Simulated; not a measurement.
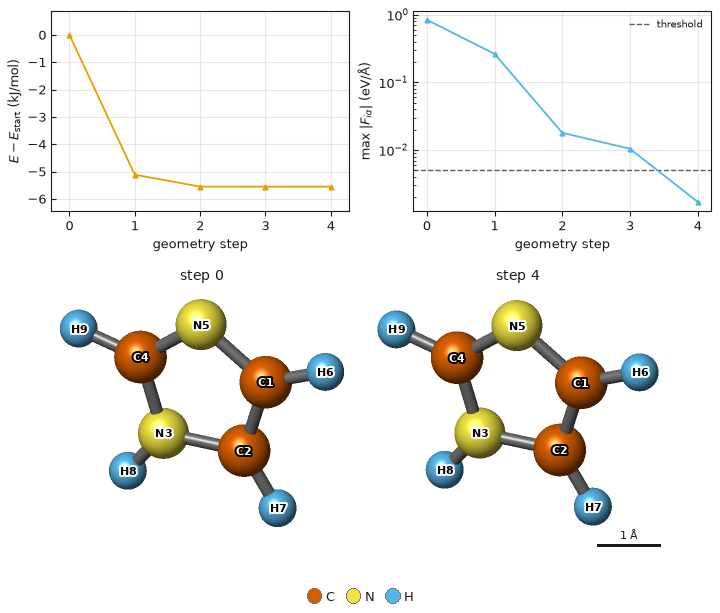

First and last geometry of a relaxation of C3H4N2, with the history of the run. A ball-and-stick model, seen at a tilt.

The start comes from PBE-D4/def2-SVP.

All numbers below come from RKS PBE0-D4/def2-TZVP. Settings: force threshold 0.005 eV/Å; at most 150 steps.

Read the history and describe the run.

It converged. The largest move after the best rigid fit is that of H6, 0.031 Å. Largest moves by element: H 0.031 Å, N 0.019 Å, C 0.015 Å. Near-neighbour distances that change, for instance: C1–C2 1.387 → 1.365 Å, C1–H6 1.097 → 1.079 Å, C2–H7 1.095 → 1.077 Å, N3–C4 1.372 → 1.355 Å. After 4 geometry steps the energy has fallen by 5.55 kJ/mol. Largest force component: 0.84 eV/Å at the start, 0.0017 eV/Å at the end. The run took 12 s on 4 threads of Intel Xeon Platinum 8259CL @ 2.50GHz (shared host).
